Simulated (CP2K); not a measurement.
# [NH4]+ (ammonium) at Pade/SZV-MOLOPT-SR-GTH (core potential)

What is the vertical singlet–triplet gap of [NH4]+ (ammonium) at Pade/SZV-MOLOPT-SR-GTH (core potential)? 

Program for the calculation: CP2K 2026.2.

1 further run of the same task is left out (set aside as unsound or not needed).

### 1 The system as given

[NH4]+ has 5 atoms, charge +1, and is taken as a singlet. As SMILES, `[NH4+]`. The coordinates come from a PBE0-D4/def2-TZVP relaxation.

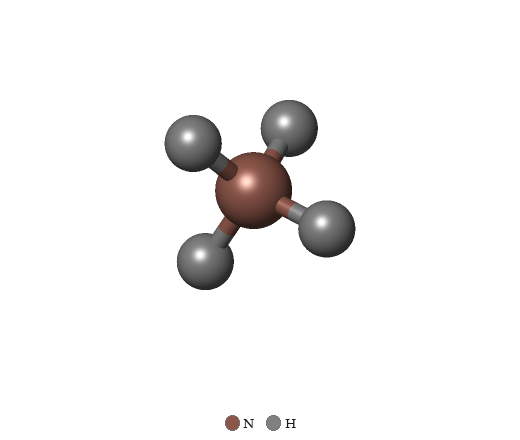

The structure, seen from a chosen angle (nitrogen brown, hydrogen grey).

### 2 The energy at Pade/SZV-MOLOPT-SR-GTH (core potential)

gas.inp

```
&global
    project gas
    run_type ENERGY
    print_level MEDIUM
&end global
&force_eval
    method Quickstep
    &dft
        basis_set_file_name BASIS_MOLOPT
        potential_file_name GTH_POTENTIALS
        charge 1
        &qs
            method GPW
            eps_default 1.0E-10
        &end qs
        &mgrid
            cutoff 400
            rel_cutoff 50
            ngrids 4
        &end mgrid
        # no periodic images
        &poisson
            periodic NONE
            poisson_solver MULTIPOLE
        &end poisson
        &scf
            scf_guess ATOMIC
            eps_scf 1.0E-06
            max_scf 80
            added_mos 3
            &diagonalization
                algorithm STANDARD
            &end diagonalization
            &mixing
                method BROYDEN_MIXING
                alpha 0.2
                nbuffer 8
            &end mixing
        &end scf
        # exchange and correlation
        &xc
            &xc_functional PADE
            &end xc_functional
        &end xc
        # extra output
        &print
            &moments
                periodic F
                reference COM
                max_moment 1
            &end moments
            &mo ON
                energies T
                occupation_numbers T
                ndigits 6
                &each
                    qs_scf 0
                &end each
                add_last NUMERIC
            &end mo
            &hirshfeld OFF
            &end hirshfeld
        &end print
    &end dft
    # structure
    &subsys
        &cell
            abc 8.5 8.5 8.6
            periodic NONE
        &end cell
        &coord
            N      0.000010     0.000010     0.000000
            H      0.453330    -0.447860     0.801010
            H     -0.972430     0.216180     0.235210
            H      0.023940    -0.633460    -0.803650
            H      0.495160     0.865130    -0.232580
        &end coord
        &topology
            &center_coordinates
            &end center_coordinates
        &end topology
        &kind N
            basis_set SZV-MOLOPT-SR-GTH-q5
            potential GTH-PADE-q5
        &end kind
        &kind H
            basis_set SZV-MOLOPT-SR-GTH-q1
            potential GTH-PADE-q1
        &end kind
    &end subsys
&end force_eval
```

Run with:

```
$ OMP_NUM_THREADS=1 cp2k.psmp -i gas.inp -o gas.out
```

The log of the run:

```text
CP2K| version string:                                       CP2K version 2026.2
[...]
 GLOBAL| Method name                                                        CP2K
[...]
 GLOBAL| Run type                                                         ENERGY
[...]
 DFT| Spin restricted Kohn-Sham (RKS) calculation                            RKS
 DFT| Multiplicity                                                             1
[...]
 DFT| Charge                                                                   1
[...]
 FUNCTIONAL| PADE:
 QS| Method:                                                                 GPW
[...]
 QS| Density cutoff [a.u.]:                                                200.0
[...]
 QS| Relative density cutoff [a.u.]:                                        25.0
[...]
                             - Atoms:                                          5
[...]
                             - Spherical basis functions:                      8
[...]
 Number of electrons:                                                          8
[...]
     1 NoMix/Diag. 0.20E+00    0.2     0.75001946       -11.0986678858 -1.11E+01
[...]
    13 Broy./Diag. 0.20E+00    0.4     0.00000069       -11.9752106653 -2.25E-05
  *** SCF run converged in    13 steps ***
[...]
  Overlap energy of the core charge distribution:               0.00000038981644
  Self energy of the core charge distribution:                -30.02943499016358
  Core Hamiltonian energy:                                      8.78653741748531
  Hartree energy:                                              12.80035800531067
  Exchange-correlation energy:                                 -3.53267148774443
  Total energy:                                               -11.97521066529559
[...]
                     Mulliken Population Analysis
 #  Atom  Element  Kind  Atomic population                           Net charge
       1     N        1          5.674001                             -0.674001
       2     H        2          0.581500                              0.418500
       3     H        2          0.581486                              0.418514
       4     H        2          0.581501                              0.418499
       5     H        2          0.581511                              0.418489
 # Total charge                              8.000000                  1.000000
[...]
  Dipole moment [Debye]
    X= -0.2077534E-03 Y= -0.3831754E-04 Z=  0.1543263E-04  Total=      0.0002118
 ENERGY| Total FORCE_EVAL ( QS ) energy [hartree]            -11.975210665295592
[...]
```

Wall time 5.7 s (1 thread of Arm Neoverse V1, shared host); peak memory 0.92 GiB.

### 3 The triplet at the same level

gas.inp

```
&GLOBAL
  PROJECT_NAME gas
  RUN_TYPE ENERGY
  PRINT_LEVEL MEDIUM
&END GLOBAL

&FORCE_EVAL
  METHOD QUICKSTEP
  &DFT
    BASIS_SET_FILE_NAME BASIS_MOLOPT
    POTENTIAL_FILE_NAME GTH_POTENTIALS
    CHARGE 1
    MULTIPLICITY 3
    SPIN_POLARIZED T
    &QS
      METHOD GPW
      EPS_DEFAULT 1.0E-10
    &END QS
    &MGRID
      CUTOFF 400
      REL_CUTOFF 50
      NGRIDS 4
    &END MGRID
    &POISSON
      PERIODIC NONE
      POISSON_SOLVER MULTIPOLE
    &END POISSON
    &SCF
      SCF_GUESS ATOMIC
      EPS_SCF 1.0E-06
      MAX_SCF 40
      &OT
        MINIMIZER DIIS
        PRECONDITIONER FULL_ALL
      &END OT
      &OUTER_SCF
        EPS_SCF 1.0E-06
        MAX_SCF 5
      &END OUTER_SCF
    &END SCF
    &XC
      &XC_FUNCTIONAL PADE
      &END XC_FUNCTIONAL
    &END XC
    &PRINT
      &MOMENTS
        PERIODIC F
        REFERENCE COM
        MAX_MOMENT 1
      &END MOMENTS
      &MO_CUBES
        NLUMO 3
        NHOMO -1
        WRITE_CUBE F
      &END MO_CUBES
      &HIRSHFELD OFF
      &END HIRSHFELD
    &END PRINT
  &END DFT
  &SUBSYS
    &CELL
      ABC 8.5 8.5 8.6
      PERIODIC NONE
    &END CELL
    &COORD
      UNIT bohr
      N      0.0000189     0.0000189     0.0000000
      H      0.8566695    -0.8463327     1.5136895
      H     -1.8376264     0.4085210     0.4444825
      H      0.0452400    -1.1970659    -1.5186784
      H      0.9357168     1.6348588    -0.4395125
    &END COORD
    &TOPOLOGY
      &CENTER_COORDINATES
      &END CENTER_COORDINATES
    &END TOPOLOGY
    &KIND N
      BASIS_SET SZV-MOLOPT-SR-GTH-q5
      POTENTIAL GTH-PADE-q5
    &END KIND
    &KIND H
      BASIS_SET SZV-MOLOPT-SR-GTH-q1
      POTENTIAL GTH-PADE-q1
    &END KIND
  &END SUBSYS
&END FORCE_EVAL
```

Run with:

```
$ OMP_NUM_THREADS=1 cp2k.psmp -i gas.inp > gas.out 2>&1
```

The log of the run:

```text
CP2K| version string:                                       CP2K version 2026.2
[...]
 GLOBAL| Method name                                                        CP2K
[...]
 GLOBAL| Run type                                                         ENERGY
[...]
 DFT| Spin unrestricted (spin-polarized) Kohn-Sham calculation               UKS
 DFT| Multiplicity                                                             3
[...]
 DFT| Charge                                                                   1
[...]
 FUNCTIONAL| PADE:
 QS| Method:                                                                 GPW
[...]
 QS| Density cutoff [a.u.]:                                                200.0
[...]
 QS| Relative density cutoff [a.u.]:                                        25.0
[...]
                             - Atoms:                                          5
[...]
                             - Spherical basis functions:                      8
[...]
 Number of electrons:                                                          5
[...]
     1 OT DIIS     0.15E+00    0.4     0.17873501       -10.8759046754 -1.09E+01
[...]
     7 OT DIIS     0.15E+00    0.6     0.00000031       -11.2239540443 -1.27E-10
  *** SCF run converged in     7 steps ***
[...]
  Overlap energy of the core charge distribution:               0.00000038981649
  Self energy of the core charge distribution:                -30.02943499016358
  Core Hamiltonian energy:                                      9.87087217753698
  Hartree energy:                                              12.55870740467016
  Exchange-correlation energy:                                 -3.62409902620401
  Total energy:                                               -11.22395404434396
[...]
                     Mulliken Population Analysis
 #  Atom  Element  Kind  Atomic population (alpha,beta) Net charge  Spin moment
       1     N        1         3.199458     2.123756    -0.323214     1.075702
       2     H        2         0.848528     0.028760     0.122712     0.819768
       3     H        2         0.316789     0.282752     0.400458     0.034037
       4     H        2         0.318501     0.281952     0.399547     0.036549
       5     H        2         0.316724     0.282779     0.400496     0.033945
 # Total charge and spin        5.000000     3.000000     1.000000     2.000000
[...]
  Dipole moment [Debye]
    X= -0.5394037E+00 Y=  0.5358032E+00 Z= -0.9493650E+00  Total=      1.2162793
[...]
 HOMO - LUMO gap [eV] :    2.036778
 ENERGY| Total FORCE_EVAL ( QS ) energy [hartree]            -11.223954044343957
[...]
```

Run time: 28 s. Hardware: 1 thread of Arm Neoverse V1, shared host; peak memory 0.57 GiB.

### 4 Results

At Pade/SZV-MOLOPT-SR-GTH (core potential):

| quantity | value |
| --- | --- |
| singlet: total energy | -11.97521 Eh |
| singlet: HOMO energy | -22.31 eV |
| singlet: LUMO energy | -0.12 eV |
| singlet: HOMO–LUMO gap | 22.19 eV |
| triplet: total energy | -11.22395 Eh |
| triplet: HOMO energy (highest over α and β) | -1.64 eV |
| triplet: ⟨S²⟩ | 2.001 |
| vertical energy of the triplet above the singlet | 20.443 eV |

In words: At this shape the triplet lies 20.44 eV (471 kcal/mol) above the singlet. In a minimal basis such a difference can be off by several eV, whatever the method.
